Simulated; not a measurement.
AlN2H7O: several calculations on one system

## 1. Relaxation

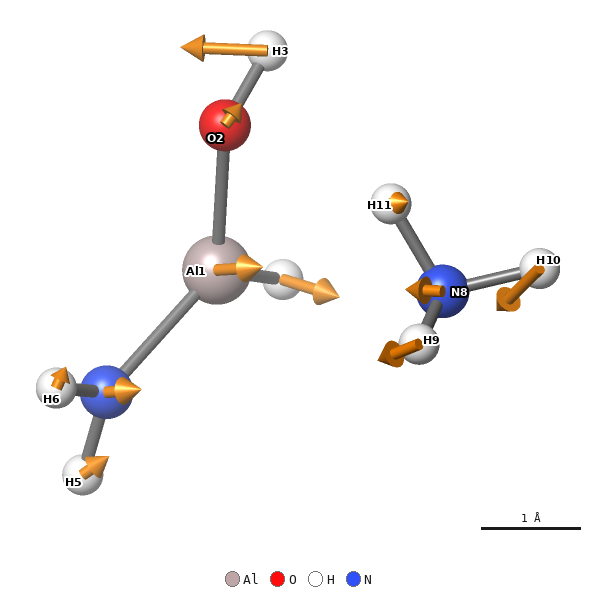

A relaxation of AlN2H7O. The starting structure is drawn; orange arrows show the displacements, at their true length. The two geometries are superimposed by the best rigid fit.

Style: ball-and-stick. Shown at a tilt.

The run was meant to prepare an end point of a later path (reaction) calculation, from a guessed geometry; whether the relaxed structure still is that end point isn't judged here.

The calculation used RKS PBE0-D4/cc-pVDZ.

Input
```yaml
crystal:
  periodic: [false, false, false]
  atoms:
    - { symbol: Al, position_ang: [0.060241, -0.311794, -0.063404] }
    - { symbol: O, position_ang: [0.032621, -0.256358, 1.705225] }
    - { symbol: H, position_ang: [-0.812367, -0.435342, 2.131372] }
    - { symbol: "N", position_ang: [1.682872, -0.357456, -0.79931] }
    - { symbol: H, position_ang: [1.855725, -0.51281, -1.788981] }
    - { symbol: H, position_ang: [2.559222, -0.271174, -0.295742] }
    - { symbol: H, position_ang: [-1.25157, -0.567101, -0.911856] }
    - { symbol: "N", position_ang: [-0.080838, 2.633625, 0.905945] }
    - { symbol: H, position_ang: [0.819229, 3.11584, 0.902477] }
    - { symbol: H, position_ang: [-0.778995, 3.333089, 1.160419] }
    - { symbol: H, position_ang: [-0.03364, 1.954982, 1.693154] }
basis:
  gaussian: { orbitals: cc-pVDZ }
hamiltonian:
  xc: pbe0
  dispersion: d4
relax:
  f_tol: 0.03
  max_steps: 50
```

Run as
```bash
dft run input.yaml --threads 2 --pin off --max-ram 3072MiB --backend cpu --events-out ev --progress --plain --runs-dir out
```

Which element moves most?

Answer. Hydrogen: up to 0.90 Å, against 0.61 Å for aluminium.

What happened in the run?

Answer. Over 14 accepted moves (15 points after the start) the energy falls by 82.6 kJ/mol. Largest force component: 0.78 eV/Å at the start, 0.011 eV/Å at the end. The line search rejected the trial step at point 9 of the run, counted from 0. The largest moves after the best rigid fit, 0.90 Å, are those of H3 and H10. Largest moves by element: H 0.90 Å, Al 0.61 Å, N 0.46 Å, O 0.29 Å. Among the contacts that change: Al1–N8 3.104 → 2.063 Å, Al1–N4 1.782 → 1.824 Å, Al1–H7 1.583 → 1.607 Å, N8–H11 1.040 → 1.023 Å. New bonds form, among them: Al1–N8 (3.10 → 2.06 Å). Bond angles that change, for instance: N4–Al1–H7 121.9° → 115.2°, Al1–N4–H5 124.1° → 120.0°, Al1–N4–H6 125.4° → 121.5°. Among other motions, groups turn about Al1–O2 by about 80°.

Limits of the set-up: the start holds two separate molecules, 2.2 Å apart at their closest, whose relative position is a soft coordinate.

## 2. Relaxation

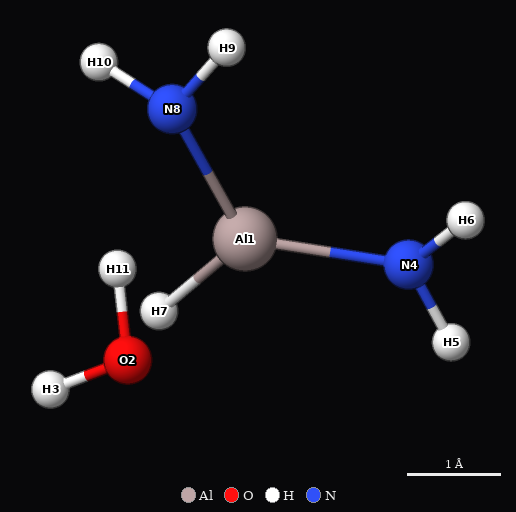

Starting structure of AlN2H7O. A ball-and-stick model, seen at a tilt.

The run was meant to prepare an end point of a later path (reaction) calculation, from a guessed geometry; whether the relaxed structure still is that end point isn't judged here.

The calculation used RKS PBE0-D4/cc-pVDZ.

Input file:
```yaml
crystal:
  periodic: [false, false, false]
  atoms:
    - { symbol: Al, position_ang: [0.122016, 0.621173, -0.398768] }
    - { symbol: O, position_ang: [-0.04951, -0.171548, 2.455482] }
    - { symbol: H, position_ang: [-0.99031, -0.369911, 2.547307] }
    - { symbol: "N", position_ang: [1.696465, 0.045189, -1.015736] }
    - { symbol: H, position_ang: [1.844379, -0.892111, -1.373189] }
    - { symbol: H, position_ang: [2.590338, 0.47087, -0.795863] }
    - { symbol: H, position_ang: [-1.25492, -0.080924, -0.760801] }
    - { symbol: "N", position_ang: [0.047163, 2.236438, 0.567026] }
    - { symbol: H, position_ang: [0.868862, 2.830798, 0.634359] }
    - { symbol: H, position_ang: [-0.773551, 2.829715, 0.474033] }
    - { symbol: H, position_ang: [-0.048432, 0.805812, 2.305452] }
basis:
  gaussian: { orbitals: cc-pVDZ }
hamiltonian:
  xc: pbe0
  dispersion: d4
relax:
  f_tol: 0.03
  max_steps: 50
```

Launched with:
```bash
dft run input.yaml --threads 2 --pin off --max-ram 3072MiB --backend cpu --events-out ev --progress --plain --runs-dir out
```

### What does the optimiser find from here?

The energy falls by 0.488 eV in 9 geometry steps. The largest force component goes from 1.1 to 0.013 eV/Å. The atom that moves furthest after the best rigid fit is O2 (0.55 Å). Largest moves by element: O 0.55 Å, H 0.38 Å, Al 0.35 Å, N 0.17 Å. Some distances before and after: Al1–O2 2.967 → 2.067 Å, Al1–H11 2.716 → 2.149 Å, O2–H11 0.989 → 1.012 Å, Al1–N4 1.786 → 1.801 Å. New bonds form, among them: Al1–O2 (2.97 → 2.07 Å). Bond angles that change, for instance: H3–O2–H11 102.6° → 107.2°, N4–Al1–H7 122.9° → 119.5°, H9–N8–H10 108.5° → 106.0°.

History of the run:

| step | E − E(0), eV | largest force component, eV/Å |
| --- | --- | --- |
| 0 | 0.0000 | 1.0915 |
| 1 | -0.1715 | 0.7915 |
| 2 | -0.3506 | 1.0989 |
| 3 | -0.4460 | 0.7450 |
| 4 | -0.4784 | 0.3144 |
| 5 | -0.4832 | 0.1825 |
| 6 | -0.4869 | 0.0641 |
| 7 | -0.4873 | 0.0451 |
| 8 | -0.4875 | 0.0534 |
| 9 | -0.4878 | 0.0126 |

Final geometry:

```xyz
11

Al    0.0888    0.5102   -0.0658
O     0.0447   -0.0248    1.9307
H    -0.7882   -0.4143    2.2297
N     1.6313    0.0235   -0.8577
H     1.7591   -0.8794   -1.3022
H     2.5418    0.4063   -0.6263
H    -1.2938   -0.0998   -0.5902
N     0.0335    2.2116    0.7310
H     0.8508    2.8155    0.6465
H    -0.7724    2.7983    0.5163
H    -0.0431    0.9783    2.0275
```

The end point in the same view:

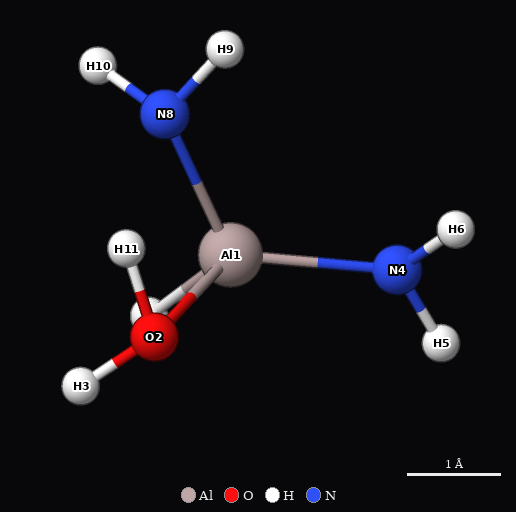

Limits of the set-up: the start holds two separate molecules, 2.3 Å apart at their closest, whose relative position is a soft coordinate.

## 3. Path

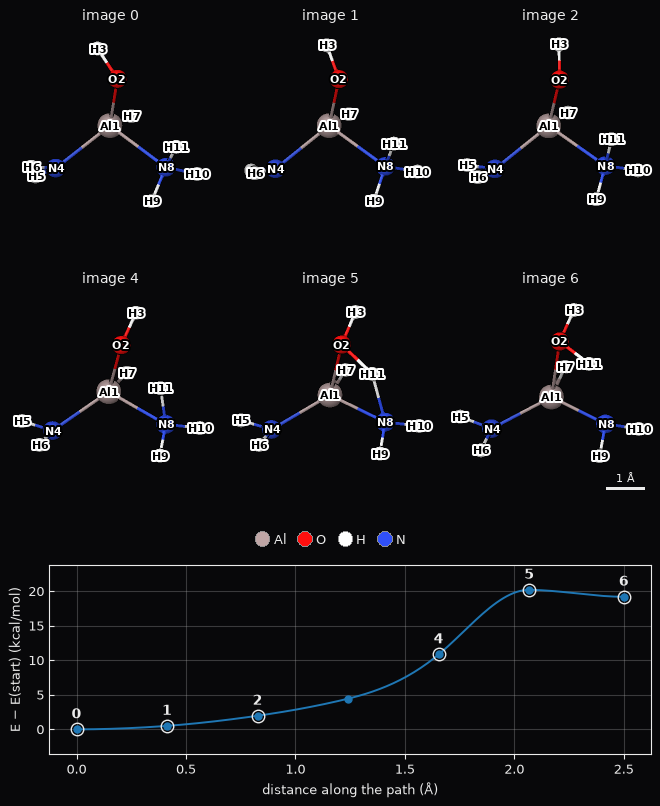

NEB run on AlN2H7O. Images are numbered from 0 (start) to 6 (end). A ball-and-stick model, seen at a tilt.

Method: RKS PBE0-D4/cc-pVDZ. Settings: 5 movable images; climbing image; force threshold 0.05 eV/Å; iteration limit 60; starting path through a guess of the saddle point.

Read off the barrier and say what moves.

Answer. A hydrogen atom shifts from one atom to another. Breaking: N8–H11 (1.02 → 1.43 at the top → 1.79 Å). Forming: O2–H11 (2.43 → 1.13 at the top → 1.01 Å). The energy climbs by 20.2 kcal/mol to image 5 and then falls by 1.0 kcal/mol, so the end point sits at +19.2 kcal/mol. The band converged in 18 iterations. The largest component of the band force went from 29 to 0.042 eV/Å. The climbing image converged on the top of the path. Its vibrational analysis gives one imaginary mode (647i cm⁻¹), as a transition state must have.

Wall time of the runs: PBE0-D4/cc-pVDZ relaxation (2 runs, 11 atoms), 20 to 32 s each; PBE0-D4/cc-pVDZ vibrational analysis, 83 s; PBE0-D4/cc-pVDZ path search (11 atoms), 2.8 min. They ran on 2 threads of Arm Neoverse V2. Each time covers all that its run computed. The hosts were shared, so the times are rough. The program was a development build.
